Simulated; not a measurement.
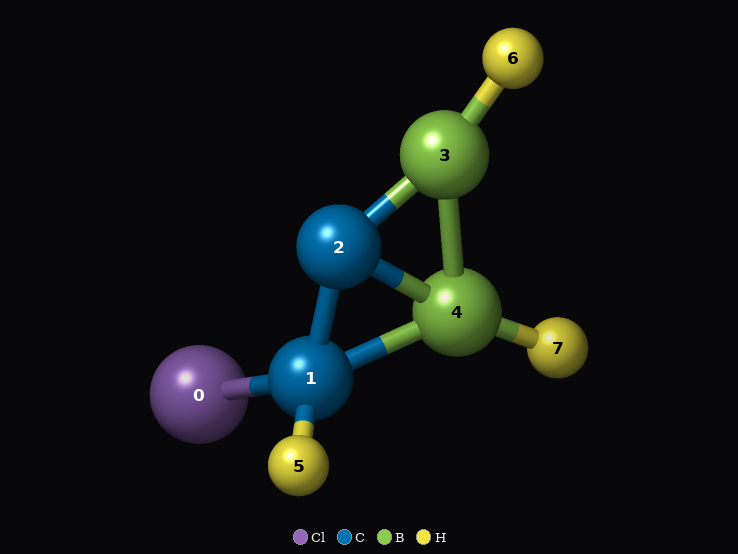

Starting geometry of the run. Atoms are numbered from 0, in the order of the input.

The calculation was set up as follows.

```yaml
crystal:
  periodic: [false, false, false]
  atoms:
    - {symbol: Cl, position_ang: [-0.631039, 0.808995, 2.288773]}
    - {symbol: C, position_ang: [0.458711, 0.349114, 0.964820]}
    - {symbol: C, position_ang: [0.166206, 0.773213, -0.354342]}
    - {symbol: B, position_ang: [-0.331649, 0.221309, -1.507638]}
    - {symbol: B, position_ang: [-0.071090, -0.718445, -0.094052]}
    - {symbol: H, position_ang: [1.479950, 0.317812, 1.326880]}
    - {symbol: H, position_ang: [-0.690449, 0.067828, -2.614300]}
    - {symbol: H, position_ang: [-0.288440, -1.876926, -0.066141]}
basis:
  gaussian: {orbitals: def2-SVP}
hamiltonian: {xc: {name: revPBE}}
md: {timestep: 2 fs, n_steps: 30, ensemble: nvt_langevin, temperature: 1000, initial_velocities: maxwell_boltzmann, friction: 0.01, seed: 463}
```

Command:

```sh
dft run in.yaml --threads 2 --pin off --events-out ev --progress --plain --max-ram 4352MiB
```

Result (its end):

```
mean field -15985.68509261 eV, -587.4630916670 hartree, gradient 1.3e-5 eV, S^2 0.000000; 1 other end points of the search recorded, 0 dependent functions left out
the calculation of the forces begins
reference -15985.68513378 eV, -587.4630931800 hartree; 21, 21 occupied and 68, 68 virtual orbitals, 993 factors
md step    30: t =    60.00 fs  T =   920.9 K  F+E_penalty+E_count = -15985.68509261 eV  E_kin = 0.952333 eV  (29 SCF iters)
Total energy: -15985.68513378 eV, -587.4630931800 hartree
Atom 0 at    -0.900447     0.620514     2.175536 Å, force     0.801243    -0.107803    -1.018552 eV/Å
Atom 1 at     0.312063     0.287838     0.768531 Å, force    -1.223173     1.026464     1.036593 eV/Å
Atom 2 at     0.286972     0.940646    -0.489823 Å, force    -0.313439     0.797318    -0.866437 eV/Å
Atom 3 at     0.272010     0.463808    -1.815381 Å, force    -1.126733     0.046346    -0.262225 eV/Å
Atom 4 at    -0.155402    -0.524348    -0.491225 Å, force     0.993553    -1.330839    -0.043466 eV/Å
Atom 5 at     1.314877     0.153429     1.099379 Å, force     1.079089    -0.488708     1.328989 eV/Å
Atom 6 at     0.078036     0.283526    -2.991642 Å, force     0.455141     0.264087     0.128586 eV/Å
Atom 7 at     0.009286    -1.713122    -0.515823 Å, force    -0.665681    -0.206864    -0.303488 eV/Å
Dipole moment:     0.220304    -0.190545    -0.249264 e Å
```

The run converged.

The run behind this (8 atoms in its input) took 33 s of wall time on 2 threads of Arm Neoverse V2. The host was shared with other jobs. The program was a development build.
